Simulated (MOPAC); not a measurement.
**CH3FSSn (charge +1): single-point calculation**

- system: CH3FSSn, charge +1, multiplicity 2
- method: PM6-D3H4, unrestricted, dispersion D3H4 (MOPAC 23.2.5)

The geometry was optimised with PM6-D3H4.

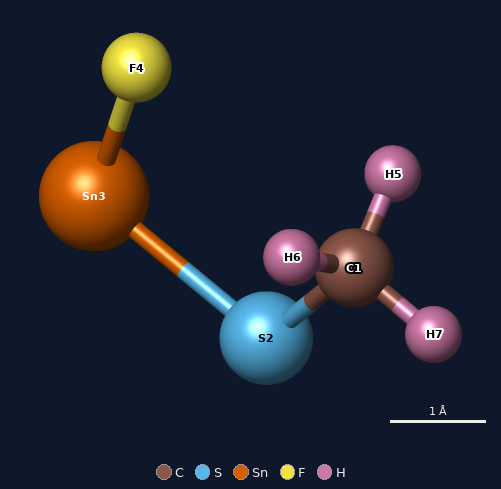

Fig. 1: The structure (ball-and-stick view, seen at a tilt; atoms are numbered from 1 in the order of the input). Sticks mark near contacts. Bond lengths as drawn: C–H 1.11 Å, C–S 1.82 Å, F–Sn 1.99 Å and S–Sn 2.41 Å.

**Key numbers**

| quantity | value |
| --- | --- |
| outcome | converged |
| total energy | −32.157966 hartree |
| dispersion energy | −0.000601 hartree |
| heat of formation | 145.78 kcal/mol |
| basis functions | 24 |
| ⟨S²⟩ | 0.762 |
| hardware | 1 thread of Arm Neoverse V1, 24 GiB of memory available, shared host |
| peak memory | 0.073 GiB |

**Remarks**

MOPAC's energies along a path are heats of formation.

**Input file (run.mop)**
```
PM6-D3H4 1SCF DOUBLET CHARGE=1 DISP AUX(PRECISION=6) T=10M THREADS=1
PM6-D3H4 energy

C -0.831835 1 -0.075652 1 0.445612 1
S -0.100419 1 -1.303632 1 -0.677328 1
Sn 2.025048 1 -0.434520 1 -1.403942 1
F 1.909192 1 1.262195 1 -0.364250 1
H -0.170174 1 0.081952 1 1.324721 1
H -0.988363 1 0.886344 1 -0.088665 1
H -1.810120 1 -0.493801 1 0.773962 1
```

Run as:
```bash
mopac run.mop
```

**Output**
```
MOPAC v23.2.5
PM6-D3H4 CALCULATION RESULTS

 *  PM6-D3H4   - CORRECT DISPERSION AND HYDROGEN BOND TERMS USING THE D3H4 METHOD
 *  DOUBLET    - SPIN STATE DEFINED AS A DOUBLET
 *
 *
 *
 *                 CHARGE ON SYSTEM = +1
 *
 *
 *
 *  1SCF       - DO 1 SCF AND THEN STOP
 *  THREADS=1  - MULTI-THREADING NOT USED
 *  AUX        - OUTPUT AUXILIARY INFORMATION
 *  DISP       - PRINT DISPERSION AND HYDROGEN BOND ENERGIES
PM6-D3H4 1SCF DOUBLET CHARGE=1 DISP AUX(PRECISION=6) T=10M THREADS=1
 PM6-D3H4 energy

   ATOM   CHEMICAL          X               Y               Z
  NUMBER   SYMBOL      (ANGSTROMS)     (ANGSTROMS)     (ANGSTROMS)

     1       C         -0.83183500  *  -0.07565200  *   0.44561200  *
     2       S         -0.10041900  *  -1.30363200  *  -0.67732800  *
     3      Sn          2.02504800  *  -0.43452000  *  -1.40394200  *
     4       F          1.90919200  *   1.26219500  *  -0.36425000  *
     5       H         -0.17017400  *   0.08195200  *   1.32472100  *
     6       H         -0.98836300  *   0.88634400  *  -0.08866500  *
     7       H         -1.81012000  *  -0.49380100  *   0.77396200  *

          CARTESIAN COORDINATES

    NO.       ATOM           X           Y           Z

     1         C         -0.8318     -0.0757      0.4456
     2         S         -0.1004     -1.3036     -0.6773
     3        Sn          2.0250     -0.4345     -1.4039
     4         F          1.9092      1.2622     -0.3643
     5         H         -0.1702      0.0820      1.3247
     6         H         -0.9884      0.8863     -0.0887
     7         H         -1.8101     -0.4938      0.7740

           Empirical Formula: C H3 S Sn F  =     7 atoms

      MOLECULAR POINT GROUP   :   Cs

 DOUBLET STATE CALCULATION

          UHF CALCULATION, NO. OF ALPHA ELECTRONS =   12
                           NO. OF BETA  ELECTRONS =   11

 -------------------------------------------------------------------------------
 PM6-D3H4 1SCF DOUBLET CHARGE=1 DISP AUX(PRECISION=6) T=10M THREADS=1
 PM6-D3H4 energy

     1SCF WAS SPECIFIED, SO BFGS WAS NOT USED
     SCF FIELD WAS ACHIEVED

                              PM6-D3H4 CALCULATION

          FINAL HEAT OF FORMATION =        145.77723 KCAL/MOL =     609.93191 KJ/MOL

          TOTAL ENERGY            =     -20179.42833 KCAL/MOL = ELECTRONIC ENERGY + CORE-CORE REPULSION
          ENERGY OF ATOMS         =      20320.96502 KCAL/MOL
                              SUM =        141.53669 KCAL/MOL
          DISPERSION ENERGY       =         -0.37685 KCAL/MOL
          H - H CORRECTION ENERGY =          4.61739 KCAL/MOL
                              SUM =        145.77723 KCAL/MOL = FINAL HEAT OF FORMATION

          TOTAL ENERGY            =       -875.06283 EV
          ELECTRONIC ENERGY       =      -2046.85347 EV
          CORE-CORE REPULSION     =       1171.79064 EV
          COSMO AREA              =        131.55 SQUARE ANGSTROMS
          COSMO VOLUME            =        127.85 CUBIC ANGSTROMS

          IONIZATION POTENTIAL    =         14.186040 EV
          ALPHA SOMO LUMO (EV)    =        -14.325 -6.169
          BETA  SOMO LUMO (EV)    =        -14.186 -8.561
          NO. OF ALPHA ELECTRONS  =         12
          NO. OF BETA  ELECTRONS  =         11
          MOLECULAR WEIGHT        =        184.7831         POINT GROUP:  Cs

          MOLECULAR DIMENSIONS (Angstroms)

            Atom       Atom       Distance
            H     7   Sn     3     4.41082
            F     4    S     2     2.84115
            H     5    H     6     1.82046

          SCF CALCULATIONS        =          1

          WALL-CLOCK TIME         =      0.016 SECONDS
          COMPUTATION TIME        =      0.015 SECONDS

   ATOM   CHEMICAL          X               Y               Z
  NUMBER   SYMBOL      (ANGSTROMS)     (ANGSTROMS)     (ANGSTROMS)

     1       C         -0.83183500  *  -0.07565200  *   0.44561200  *
     2       S         -0.10041900  *  -1.30363200  *  -0.67732800  *
     3      Sn          2.02504800  *  -0.43452000  *  -1.40394200  *
     4       F          1.90919200  *   1.26219500  *  -0.36425000  *
     5       H         -0.17017400  *   0.08195200  *   1.32472100  *
     6       H         -0.98836300  *   0.88634400  *  -0.08866500  *
     7       H         -1.81012000  *  -0.49380100  *   0.77396200  *

                             CARTESIAN COORDINATES

   1    C       -0.831835000    -0.075652000     0.445612000
   2    S       -0.100419000    -1.303632000    -0.677328000
   3   Sn        2.025048000    -0.434520000    -1.403942000
   4    F        1.909192000     1.262195000    -0.364250000
   5    H       -0.170174000     0.081952000     1.324721000
   6    H       -0.988363000     0.886344000    -0.088665000
   7    H       -1.810120000    -0.493801000     0.773962000

           Empirical Formula: C H3 S Sn F  =     7 atoms

      MOLECULAR POINT GROUP   :   Cs

          ALPHA EIGENVALUES
 -42.46826 -34.55301 -27.44985 -20.32492 -19.03412 -18.94329 -18.73278 -18.62239
 -17.72190 -15.93221 -14.35153 -14.32503  -6.16904  -5.12813  -4.59524  -3.92810
  -2.97797  -2.97661  -2.68850  -2.57005  -1.83530   1.11906   1.14629   1.87113

           BETA EIGENVALUES
 -42.41137 -32.94637 -26.91818 -19.82461 -18.96707 -18.91431 -18.71814 -18.52601
 -17.55126 -14.94541 -14.18604  -8.56086  -5.93698  -4.71439  -4.13687  -3.70529
  -3.53130  -2.82155  -2.59912  -2.56882  -1.80999   1.14037   1.15429   1.88260

              NET ATOMIC CHARGES AND DIPOLE CONTRIBUTIONS

  ATOM NO.   TYPE          CHARGE      No. of ELECS.   s-Pop       p-Pop       d-Pop
    1          C          -0.489748        4.4897     1.12124     3.36851
    2          S          -0.111574        6.1116     1.92994     4.01847     0.16317
    3         Sn           1.469819        2.5302     1.60048     0.92971
    4          F          -0.511398        7.5114     1.97959     5.53181
    5          H           0.209819        0.7902     0.79018
    6          H           0.209761        0.7902     0.79024
    7          H           0.223320        0.7767     0.77668
 DIPOLE           X         Y         Z       TOTAL
 POINT-CHG.     1.739    -3.031    -2.742     4.442
 HYBRID        -1.230     0.803     1.172     1.880
 SUM            0.509    -2.227    -1.570     2.772

          ATOMIC ORBITAL ELECTRON POPULATIONS

     Atom    s        px        py        pz      x^2-y^2     xz        z^2       yz        xy
    1  C   1.12124   1.16614   1.09287   1.10950
    2  S   1.92994   1.22107   1.27061   1.52679   0.03770   0.03352   0.03633   0.03115   0.02446
    3 Sn   1.60048   0.31500   0.37264   0.24207
    4  F   1.97959   1.96990   1.70364   1.85827
    5  H   0.79018
    6  H   0.79024
    7  H   0.77668

                    (SZ)    =    0.500000
                    (S**2)  =    0.762097

          ATOMIC ORBITAL SPIN POPULATIONS

    Atom   Total    s     px     py     pz   x^2-y^2  xz     z^2    yz     xy
         Atomic
    1  C -0.0147 -0.002  0.003 -0.007 -0.009
    2  S  0.4621  0.005  0.261  0.193  0.023 -0.003 -0.007 -0.008 -0.003  0.001
    3 Sn  0.5102  0.265  0.165 -0.004  0.085
    4  F  0.0205 -0.000  0.010 -0.001  0.011
    5  H  0.0045  0.004
    6  H  0.0045  0.004
    7  H  0.0130  0.013

 *                    *
 * JOB ENDED NORMALLY *
 *                    *

 TOTAL JOB TIME:             0.02 SECONDS

 == MOPAC DONE ==
```
